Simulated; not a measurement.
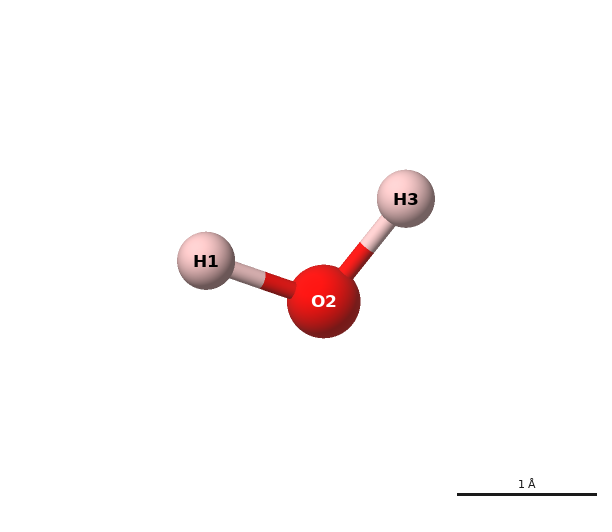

The atoms are numbered. The geometry was computed by an optimisation with PBE0-D4/def2-TZVP.

Question: How are the neighbours of atom 2 arranged?

Answer: O2 has 2 neighbours (H1 at 0.96, H3 at 0.96 Å); the arrangement is bent.

The PBE0-D4/def2-TZVP relaxation behind this (3 atoms in its input) needed 0.55 s of wall time on 4 threads of Arm Neoverse V2. The host was shared, and the program was a development build.
